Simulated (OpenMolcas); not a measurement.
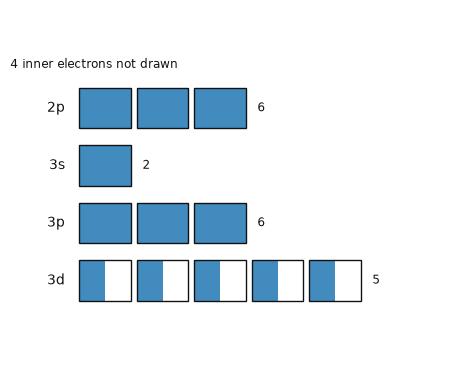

The outer shells of the leading configuration of the lowest level: a box for each of the 2l + 1 orbitals, shaded by the share of the shell that is filled, with the electron count at the right.

## Multiconfigurational calculation: Co⁴⁺ complex (part 1 of 2)

System: Co⁴⁺ with 6 ligands (OH; octahedron, 1.93 Å), neutralised by 6 outer point charges of +0.33 e, whose field is part of the energies.
Method: state-averaged CASSCF, active space 5 electrons in the shell 3d, basis ANO-RCC-VTZP on the metal and ANO-RCC-VDZP on the ligands, DKH2 scalar Hamiltonian, spin-orbit coupling by RASSI with atomic mean-field integrals (OpenMolcas).

## Input
```
&GATEWAY
Coord
13

Co 0.0 0.0 0.0
O 1.930000 0.000000 0.000000
H 2.339940 0.879119 0.000000
O 0.000000 1.930000 0.000000
H 0.000000 2.339940 0.879119
O -1.930000 0.000000 0.000000
H -2.339940 -0.879119 0.000000
O 0.000000 -1.930000 0.000000
H 0.000000 -2.339940 -0.879119
O 0.000000 0.000000 1.930000
H 0.879119 0.000000 2.339940
O 0.000000 0.000000 -1.930000
H -0.879119 0.000000 -2.339940
Basis=Co.ANO-RCC-VTZP,H.ANO-RCC-VDZP,O.ANO-RCC-VDZP
Group=XYZ
NoMove
AngMom=0.0 0.0 0.0
AMFI
RICD
XField
3 Angstrom 0
4.930000 0.000000 0.000000 0.333333
0.000000 4.930000 0.000000 0.333333
0.000000 0.000000 4.930000 0.333333
&SEWARD
&RASSCF
FileOrb=start.orb
Symmetry=1
Spin=6
nActEl=5 0 0
Inactive=18 21
Ras2=5 0
CIRoot=1 1 1
SDav=1
CIMx=300
Iter=150 100
PrWF=0.3
OrbListing=Nothing
MaxOrb=0
LevShft=1.0
>>> COPY $Project.JobIph JOB001
&RASSCF
FileOrb=start.orb
Symmetry=1
Spin=4
nActEl=5 0 0
Inactive=18 21
Ras2=5 0
CIRoot=24 24 1
SDav=24
CIMx=300
Iter=150 100
PrWF=0.3
OrbListing=Nothing
MaxOrb=0
LevShft=1.0
>>> COPY $Project.JobIph JOB002
&RASSCF
FileOrb=start.orb
Symmetry=1
Spin=2
nActEl=5 0 0
Inactive=18 21
Ras2=5 0
CIRoot=75 75 1
SDav=75
CIMx=300
Iter=150 100
PrWF=0.3
OrbListing=Nothing
MaxOrb=0
LevShft=1.0
>>> COPY $Project.JobIph JOB003
&RASSI
NrOfJobIphs=3 1 24 75
1
1 2 3 4 5 6 7 8 9 10 11 12 13 14 15 16 17 18 19 20 21 22 23 24
1 2 3 4 5 6 7 8 9 10 11 12 13 14 15 16 17 18 19 20 21 22 23 24 25 26 27
28 29 30 31 32 33 34 35 36 37 38 39 40 41 42 43 44 45 46 47 48 49 50 51
52 53 54 55 56 57 58 59 60 61 62 63 64 65 66 67 68 69 70 71 72 73 74 75
IphNames
JOB001
JOB002
JOB003
EJob
SpinOrbit
DIPRint=1.0
SOCoupling=1000.0
Subsets=2
Property=9
'ANGMOM' 1 'ANGMOM' 2 'ANGMOM' 3 'MLTPL  1' 1 'MLTPL  1' 2 'MLTPL  1' 3
'AMFI' 1 'AMFI' 2 'AMFI' 3
SOProperty=3
'ANGMOM' 1 'ANGMOM' 2 'ANGMOM' 3
```

The file start.orb holds starting orbitals from an earlier step. A driver script formed the levels outside the program, from RASSI's spin-orbit matrix and the active-space energies, averaged over the components of each term or state.

Hardware: 1 thread of Arm Neoverse V2, 24 GiB of memory available, shared host.

Run as:
```bash
OMP_NUM_THREADS=1 MOLCAS_MEM=2457 MOLCAS_PROJECT=a pymolcas a.inp > a.log  # once for each step of the input, in one work folder
```

## Output (extracts)
```
--- SEWARD ---
Basis set label: CO.ANO-RCC...6S5P3D2F1G.

      Electronic valence basis set:
      ------------------
      Associated Effective Charge  27.000000 au
      Associated Actual Charge     27.000000 au
      Nuclear Model: Point charge

      Shell  nPrim  nBasis  Cartesian Spherical Contaminant
         s      21       6        X
         p      15       5        X
         d      10       3                 X
         f       6       2                 X
         g       4       1                 X
                  Relativistic Douglas-Kroll-Hess integrals:
                    - DKH order of Hamiltonian: 2
                    - DKH order of Properties : 0
                  Atomic mean-field integrals
--- RASSCF ---
Wave function specifications:
      -----------------------------

      Number of closed shell electrons          78
      Number of electrons in active shells       5
      Max number of holes in RAS1 space          0
      Max nr of electrons in RAS3 space          0
      Number of inactive orbitals               39
      Number of active orbitals                  5
      Number of secondary orbitals             129
      Spin quantum number                      2.5
      State symmetry                             1
Orbital specifications:
      -----------------------

      Symmetry species                           1   2
                                                ag  au
      Frozen orbitals                            0   0
      Inactive orbitals                         18  21
      Active orbitals                            5   0
      RAS1 orbitals                              0   0
      RAS2 orbitals                              5   0
      RAS3 orbitals                              0   0
      Secondary orbitals                        64  65
      Deleted orbitals                           0   0
      Number of basis functions                 87  86
      Number of CSFs                             1
      Number of root(s) required                 1
      Iter CI   SX   CI       RASSCF       Energy    max ROT     max BLB   max BLB  Level Ln srch  Step   QN
          iter iter root      energy       change     param      element    value   shift minimum  type update
 Nr of preliminary CI iterations:   1
      Total energies have been shifted. Add                -1000.00 au
        1   1   13    1  -844.08260841    0.00E+00  -1.18E-01*   5  33 2 -6.04E-01*  1.88   0.00    SX    NO
        2   1   14    1  -844.91394828   -8.31E-01*  5.85E-02   19  25 1  1.23E-01*  1.44   0.00    SX    NO
        3   1   15    1  -845.10674240   -1.93E-01*  4.61E-02    4  32 2  8.41E-02*  1.24   0.00    SX    NO
        4   1   15    1  -845.17140335   -6.47E-02*  3.11E-02    4  32 2  4.34E-02*  1.13   0.00    SX    NO
        5   1   15    1  -845.19679426   -2.54E-02*  3.60E-02   17  21 1 -2.59E-02*  1.08   2.50    LS   YES
        6   1   15    1  -845.21207575   -1.53E-02* -2.50E-02   23  29 1 -2.42E-02*  1.02   1.43    QN   YES
        7   1   14    1  -845.21933305   -7.26E-03* -1.69E-02    4  32 2 -1.83E-02*  1.01   1.76    LS   YES
        8   1   14    1  -845.22092983   -1.60E-03* -9.45E-03    4  32 2 -2.83E-02*  1.00   1.11    QN   YES
        9   1   14    1  -845.22307499   -2.15E-03* -7.54E-03   14  22 2  5.10E-03*  0.99   1.84    LS   YES
       10   1   13    1  -845.22363696   -5.62E-04*  4.94E-03    4  32 2  2.08E-02*  0.99   1.05    QN   YES
        ...
       19   1    8    1  -845.22484398   -1.64E-07*  5.01E-05    4  42 2  5.81E-05   0.99   1.43    QN   YES
       20   1    8    1  -845.22484403   -5.14E-08*  2.24E-05    4  32 2 -3.86E-05   0.99   1.44    QN   YES
       21   1    7    1  -845.22484404   -1.60E-08* -1.44E-05    4  32 2 -1.48E-05   0.99   1.41    QN   YES
       22   1    6    1  -845.22484405   -4.51E-09  -8.47E-06   16  30 1 -8.36E-06   0.99   1.41    QN   YES
      Convergence after 22 iterations
       23   1    6    1  -845.22484405   -1.33E-09  -8.47E-06    4  32 2  5.42E-06   0.99   1.41    QN   YES
      Natural orbitals and occupation numbers for root  1
      sym 1:   1.000000   1.000000   1.000000   1.000000   1.000000
::    RASSCF root number  1 Total energy:  -1845.22484405
--- RASSCF ---
Wave function specifications:
      -----------------------------

      Number of closed shell electrons          78
      Number of electrons in active shells       5
      Max number of holes in RAS1 space          0
      Max nr of electrons in RAS3 space          0
      Number of inactive orbitals               39
      Number of active orbitals                  5
      Number of secondary orbitals             129
      Spin quantum number                      1.5
      State symmetry                             1
Orbital specifications:
      -----------------------

      Symmetry species                           1   2
                                                ag  au
      Frozen orbitals                            0   0
      Inactive orbitals                         18  21
      Active orbitals                            5   0
      RAS1 orbitals                              0   0
      RAS2 orbitals                              5   0
      RAS3 orbitals                              0   0
      Secondary orbitals                        64  65
      Deleted orbitals                           0   0
      Number of basis functions                 87  86
      Number of CSFs                            24
      Number of root(s) required                24
      Iter CI   SX   CI       RASSCF       Energy    max ROT     max BLB   max BLB  Level Ln srch  Step   QN
          iter iter root      energy       change     param      element    value   shift minimum  type update
 Nr of preliminary CI iterations:   1
      Total energies have been shifted. Add                -1000.00 au
        1   1   10    0  -845.03169751    0.00E+00  -1.15E-02   20  26 1 -3.31E-02*  0.98   0.00    SX    NO
        2   1   12    0  -845.03522647   -3.53E-03* -7.03E-03   20  26 1 -1.24E-02*  0.98   0.00    SX    NO
        3   1   12    0  -845.03659320   -1.37E-03* -4.99E-03   20  26 1 -9.14E-03*  0.96   0.00    SX    NO
        4   1   12    0  -845.03723192   -6.39E-04* -4.13E-03   17  20 1 -4.12E-03*  0.96   0.00    SX    NO
        5   1   12    0  -845.03755641   -3.24E-04* -5.98E-03   20  26 1 -3.25E-03*  0.96   2.50    LS   YES
        6   1   12    0  -845.03783155   -2.75E-04* -5.74E-03    7  32 2  3.45E-03*  0.95   1.68    QN   YES
        7   1   11    0  -845.03793630   -1.05E-04*  1.67E-03   20  26 1  2.42E-03*  0.95   0.97    QN   YES
        8   1   10    0  -845.03795610   -1.98E-05*  1.68E-03   11  21 1  1.08E-03*  0.95   1.58    QN   YES
        9   1   10    0  -845.03797120   -1.51E-05*  9.37E-04   10  23 1  8.34E-04*  0.95   1.56    LS   YES
       10   1   10    0  -845.03797344   -2.24E-06*  5.78E-04   20  26 1 -9.29E-04*  0.95   1.00    QN   YES
       11   1    9    0  -845.03797688   -3.44E-06*  7.08E-04   20  26 1 -4.06E-04*  0.95   2.23    LS   YES
       12   1    9    0  -845.03797838   -1.50E-06* -3.39E-04    7  32 2 -6.09E-04*  0.95   1.00    QN   YES
       13   1    9    0  -845.03797955   -1.18E-06* -4.24E-04    7  32 2 -2.86E-04*  0.95   2.25    LS   YES
       14   1    9    0  -845.03798008   -5.27E-07* -1.22E-04    7  32 2  1.19E-04*  0.95   1.00    QN   YES
       15   1    8    0  -845.03798027   -1.91E-07* -1.83E-04    7  32 2  7.24E-05   0.95   2.50    LS   YES
       16   1    8    0  -845.03798040   -1.26E-07* -5.32E-05   15  30 1 -4.51E-05   0.95   1.15    QN   YES
       17   1    7    0  -845.03798042   -2.50E-08* -5.45E-05   15  30 1 -3.08E-05   0.95   1.92    QN   YES
       18   1    7    0  -845.03798044   -1.40E-08*  1.41E-05   13  19 1  9.91E-06   0.95   1.20    QN   YES
       19   1    6    0  -845.03798044   -2.31E-09   1.98E-05   13  19 1  7.43E-06   0.95   1.98    QN   YES
      Convergence after 19 iterations
       20   1    6    0  -845.03798044   -1.60E-09   1.98E-05   12  30 1 -4.95E-06   0.95   1.98    QN   YES
      Natural orbitals and occupation numbers for root  1
      sym 1:   1.003080   1.253631   0.269825   1.728312   0.745152
      Natural orbitals and occupation numbers for root  2
      sym 1:   1.251401   1.726902   0.748679   1.006561   0.266457
      Natural orbitals and occupation numbers for root  3
      sym 1:   1.492042   1.000000   0.507958   1.492042   0.507958
::    RASSCF root number  1 Total energy:  -1845.14873673
::    RASSCF root number  2 Total energy:  -1845.14873673
::    RASSCF root number  3 Total energy:  -1845.14843415
::    RASSCF root number  4 Total energy:  -1845.11827006
::    RASSCF root number  5 Total energy:  -1845.11647449
::    RASSCF root number  6 Total energy:  -1845.11647449
::    RASSCF root number  7 Total energy:  -1845.09687738
::    RASSCF root number  8 Total energy:  -1845.08980038
::    RASSCF root number  9 Total energy:  -1845.08980038
::    RASSCF root number 10 Total energy:  -1845.05604069
::    RASSCF root number 11 Total energy:  -1845.05604069
::    RASSCF root number 12 Total energy:  -1845.05388770
::    RASSCF root number 13 Total energy:  -1845.05140960
::    RASSCF root number 14 Total energy:  -1845.05140960
::    RASSCF root number 15 Total energy:  -1845.02170178
::    RASSCF root number 16 Total energy:  -1844.99752457
::    RASSCF root number 17 Total energy:  -1844.99122530
::    RASSCF root number 18 Total energy:  -1844.99122530
::    RASSCF root number 19 Total energy:  -1844.94411049
::    RASSCF root number 20 Total energy:  -1844.94411049
::    RASSCF root number 21 Total energy:  -1844.93941933
::    RASSCF root number 22 Total energy:  -1844.91341871
::    RASSCF root number 23 Total energy:  -1844.91341871
::    RASSCF root number 24 Total energy:  -1844.91298283
--- RASSCF ---
Wave function specifications:
      -----------------------------

      Number of closed shell electrons          78
      Number of electrons in active shells       5
      Max number of holes in RAS1 space          0
      Max nr of electrons in RAS3 space          0
      Number of inactive orbitals               39
      Number of active orbitals                  5
      Number of secondary orbitals             129
      Spin quantum number                      0.5
      State symmetry                             1
Orbital specifications:
      -----------------------

      Symmetry species                           1   2
                                                ag  au
      Frozen orbitals                            0   0
      Inactive orbitals                         18  21
      Active orbitals                            5   0
      RAS1 orbitals                              0   0
      RAS2 orbitals                              5   0
      RAS3 orbitals                              0   0
      Secondary orbitals                        64  65
      Deleted orbitals                           0   0
      Number of basis functions                 87  86
      Number of CSFs                            75
      Number of root(s) required                75
      Iter CI   SX   CI       RASSCF       Energy    max ROT     max BLB   max BLB  Level Ln srch  Step   QN
          iter iter root      energy       change     param      element    value   shift minimum  type update
 Nr of preliminary CI iterations:   1
      Total energies have been shifted. Add                -1000.00 au
        1   1   10    0  -844.93012962    0.00E+00  -8.00E-03   19  25 1 -1.77E-02*  0.94   0.00    SX    NO
        2   1   12    0  -844.93167789   -1.55E-03* -5.93E-03   19  25 1 -7.78E-03*  0.94   0.00    SX    NO
        3   1   12    0  -844.93234708   -6.69E-04* -4.08E-03   19  25 1 -5.00E-03*  0.93   0.00    SX    NO
        4   1   12    0  -844.93269520   -3.48E-04*  3.30E-03   15  20 1 -3.50E-03*  0.93   0.00    SX    NO
        5   1   12    0  -844.93289508   -2.00E-04*  4.81E-03   16  22 1  2.72E-03*  0.93   2.50    LS   YES
        6   1   11    0  -844.93309229   -1.97E-04*  5.73E-03   16  22 1  1.84E-03*  0.92   2.23    LS   YES
        7   1   11    0  -844.93317936   -8.71E-05* -2.14E-03   11  21 1  3.04E-03*  0.92   1.03    QN   YES
        8   1   11    0  -844.93322554   -4.62E-05* -2.88E-03   19  25 1  2.38E-03*  0.92   1.22    QN   YES
        9   1   11    0  -844.93326863   -4.31E-05* -3.45E-03    7  33 2  1.44E-03*  0.92   2.22    LS   YES
       10   1   11    0  -844.93328723   -1.86E-05* -5.44E-04    7  33 2  1.31E-03*  0.92   1.02    QN   YES
       11   1   10    0  -844.93329567   -8.44E-06* -5.05E-04   12  24 1  6.42E-04*  0.92   1.93    LS   YES
       12   1   10    0  -844.93329822   -2.56E-06*  5.35E-04   22  28 1 -6.29E-04*  0.92   1.00    QN   YES
       13   1   10    0  -844.93330030   -2.08E-06*  4.51E-04    7  33 2 -2.38E-04*  0.92   1.85    LS   YES
       14   1    9    0  -844.93330085   -5.53E-07* -1.17E-04   19  25 1  1.91E-04*  0.92   1.00    QN   YES
       15   1    9    0  -844.93330114   -2.86E-07* -1.76E-04   10  19 1  1.14E-04*  0.92   2.50    LS   YES
       16   1    8    0  -844.93330133   -1.96E-07* -1.15E-04   10  19 1  6.52E-05   0.92   1.20    QN   YES
       17   1    8    0  -844.93330140   -6.63E-08* -1.16E-04   12  24 1 -4.09E-05   0.92   2.00    LS   YES
       18   1    8    0  -844.93330142   -2.22E-08*  2.64E-05   12  24 1 -4.98E-05   0.92   1.00    QN   YES
       19   1    7    0  -844.93330144   -2.01E-08* -4.54E-05   12  24 1 -2.40E-05   0.92   1.88    QN   YES
       20   1    6    0  -844.93330145   -1.00E-08*  2.51E-05   12  30 1 -1.05E-05   0.92   1.25    QN   YES
       21   1    6    0  -844.93330146   -2.35E-09  -2.65E-05   15  30 1  8.50E-06   0.92   1.95    QN   YES
      Convergence after 21 iterations
       22   1    6    0  -844.93330146   -1.58E-09  -2.65E-05   15  30 1  6.00E-06   0.92   1.95    QN   YES
      Natural orbitals and occupation numbers for root  1
      sym 1:   0.031396   1.939602   1.952232   1.022299   0.054471
      Natural orbitals and occupation numbers for root  2
      sym 1:   1.952897   1.022398   0.033197   1.938902   0.052607
      Natural orbitals and occupation numbers for root  3
      sym 1:   0.038557   1.960313   1.002261   1.960313   0.038556
::    RASSCF root number  1 Total energy:  -1845.11985702
::    RASSCF root number  2 Total energy:  -1845.11985702
::    RASSCF root number  3 Total energy:  -1845.11875289
::    RASSCF root number  4 Total energy:  -1845.08523864
::    RASSCF root number  5 Total energy:  -1845.08523864
::    RASSCF root number  6 Total energy:  -1845.08496789
::    RASSCF root number  7 Total energy:  -1845.07409684
::    RASSCF root number  8 Total energy:  -1845.06698902
::    RASSCF root number  9 Total energy:  -1845.06519120
::    RASSCF root number 10 Total energy:  -1845.06519120
::    RASSCF root number 11 Total energy:  -1845.05254417
::    RASSCF root number 12 Total energy:  -1845.05254417
::    RASSCF root number 13 Total energy:  -1845.03326955
::    RASSCF root number 14 Total energy:  -1845.03164935
::    RASSCF root number 15 Total energy:  -1845.03164935
::    RASSCF root number 16 Total energy:  -1845.02959861
::    RASSCF root number 17 Total energy:  -1845.02324213
::    RASSCF root number 18 Total energy:  -1845.02172845
::    RASSCF root number 19 Total energy:  -1845.02172845
::    RASSCF root number 20 Total energy:  -1845.01412461
::    RASSCF root number 21 Total energy:  -1845.01412461
::    RASSCF root number 22 Total energy:  -1845.00751543
::    RASSCF root number 23 Total energy:  -1845.00751543
::    RASSCF root number 24 Total energy:  -1845.00743898
::    RASSCF root number 25 Total energy:  -1844.99817249
::    RASSCF root number 26 Total energy:  -1844.98403841
::    RASSCF root number 27 Total energy:  -1844.98403841
::    RASSCF root number 28 Total energy:  -1844.98049691
::    RASSCF root number 29 Total energy:  -1844.98033038
::    RASSCF root number 30 Total energy:  -1844.98033038
```

(Continued in part 2.) Outcome of the run: converged.

Run time: the OpenMolcas run behind this (13 atoms in its input) took 79 s of wall time on one thread of Arm Neoverse V2. The machine was shared with other jobs, which can slow a run.
